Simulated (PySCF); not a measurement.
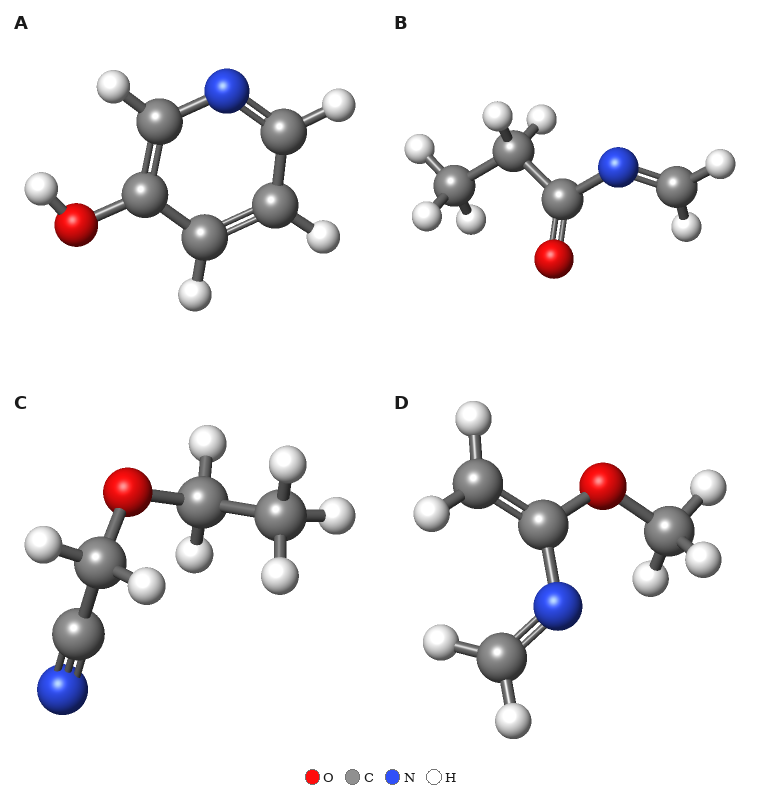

Source: calculation with PySCF.

Question: Match each picture to its SMILES.
(1) C=NC(=O)CC
(2) CCOCC#N
(3) Oc1cccnc1
(4) C=NC(=C)OC

Answer: A is (3), B is (1), C is (2), D is (4).

Time and hardware: 4 timed runs behind this (inputs of 12 to 13 atoms) took 21 to 64 s of wall time each, on one thread (processor not recorded).
